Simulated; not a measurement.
# 1T-GeBr₂ monolayer: how its atoms lie

1T-GeBr₂ monolayer; a = 4.002 Å in the plane. The picture shows the structure after relaxing cell and atoms with PBE with D3(BJ) dispersion.

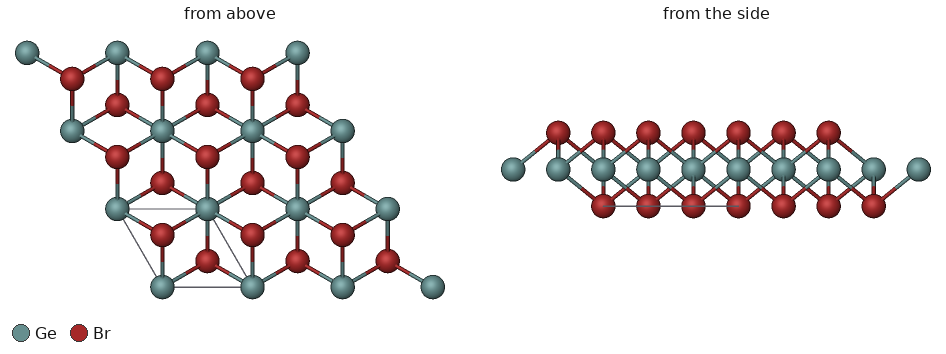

From bottom to top the planes hold Br, Ge, Br, and the layer measures 3.25 Å from the lowest to the highest nuclei. Each Ge has six Br neighbours, 2.83 Å away, at the corners of a regular octahedron. Around each Br lie three Ge, 2.83 Å away. Seen from above, the upper and lower neighbours of Ge show at different places, turned by about 60°, which tells the octahedron from a prism.

Run time: 44 s on 2 threads of Arm Neoverse V2, shared host (cell relaxation, PBE-D3(BJ), GeBr2, 3 atoms, k-mesh 12×12×1, cutoff 420 eV).
